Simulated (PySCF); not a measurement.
C4H2F3GeN (SMILES N#C[C]1([GeH2][F])C(F)=C1F)

```xyz
11

N     0.5899    2.7771   -0.8886
C     0.4749    1.7054   -0.5035
C     0.2792    0.3712   -0.0409
Ge   -1.5617   -0.3735   -0.3072
F    -1.2549   -2.0637   -0.0048
C     1.1357   -0.1288    1.1215
F     1.2784   -0.0392    2.4185
C     1.4762   -0.5825   -0.0347
F     2.2363   -1.2981   -0.8191
H    -2.0789   -0.3428   -1.7174
H    -2.5697   -0.0223    0.7503
```

Geometry: GFN2-xTB.

Level of theory: PySCF, B3LYP/def2-SVPD, SCF density, gas phase.

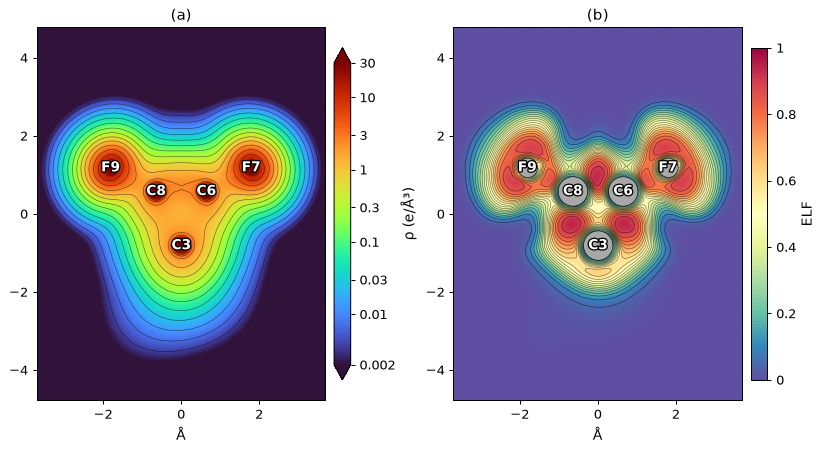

Figure 1. (a) electron density; (b) electron localisation function on the plane of atoms C6, C3 and C8. Grey discs cover the atomic cores in the ELF map.

What do the fields say about this system?

- The plane passes through C and F nuclei.
- C–C (1.29 Å): the density is about 2.3 e/Å³ at the midpoint; the ELF peaks at about 0.80 between the atoms (a short, multiple covalent bond).
- C–F (1.31 Å): ρ at the midpoint is about 2.5 e/Å³; the ELF peaks at about 0.85 between the atoms (a shared but strongly polarised pair).
- The ELF also peaks beside F9 and F7, away from the bonds: lone-pair regions.

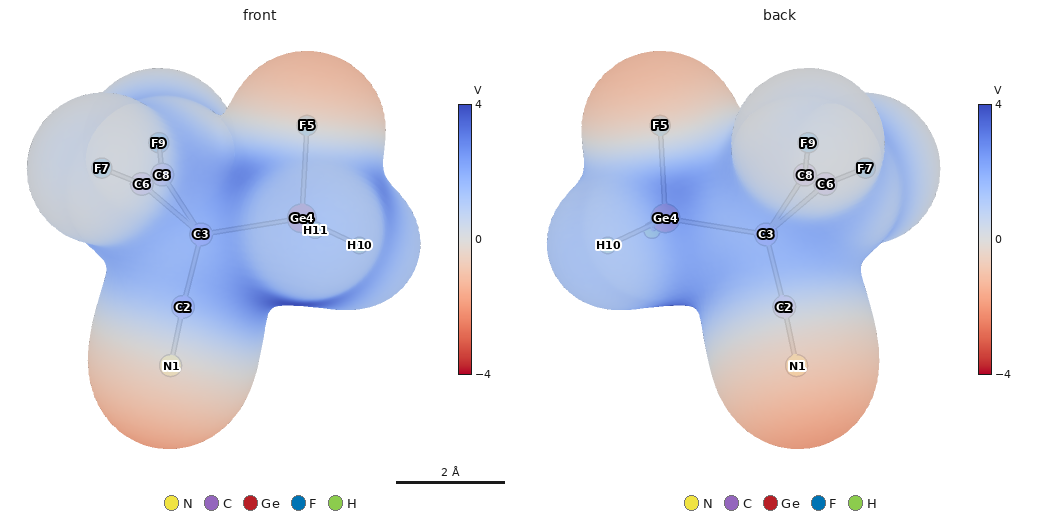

Figure 2. The electrostatic potential painted on the density surface at 0.004 e/bohr³, seen from the front and from behind; the colour scale runs from red (negative) to blue (positive).

Where is the surface potential most negative and most positive?

The most negative region (about −1.7 V) lies over N1, the most positive (about +3.6 V) over Ge4. N1 is a likely acceptor of a hydrogen bond.

How polar is the molecule by this calculation?

Its dipole moment is 1.53 D.

Time and hardware: the TDDFT B3LYP/def2-SVPD run behind this (11 atoms in its input) took 63 s (wall time) on one thread of AMD EPYC 7R13, with a peak memory of 0.89 GiB. The host was shared with other jobs, which can slow a run.
